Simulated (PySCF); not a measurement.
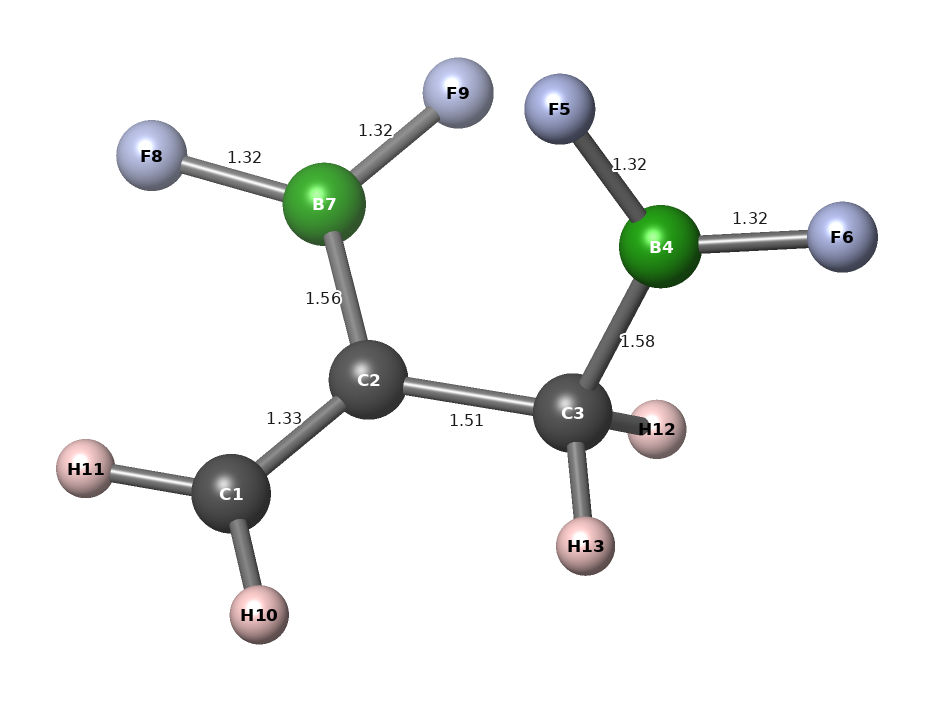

The numbers beside the sticks are distances in Å. Sticks don't show bond order. Computed geometry: GFN2-xTB optimisation. No frequency run is at hand to confirm it as a minimum.

Which of the marked bonds are single, double, triple or aromatic?

C1–C2 double; C2–C3 single; C2–B7 single; C3–B4 single; B4–F5 single; B4–F6 single; B7–F8 single; B7–F9 single.

Give the structure as SMILES.

C=C(CB(F)F)B(F)F

The TDDFT B3LYP/def2-SVPD run behind this (13 atoms in its input) took 40 s (wall time) on one thread of Arm Neoverse V2, with a peak memory of 0.88 GiB. The host was shared with other jobs, which can slow a run.
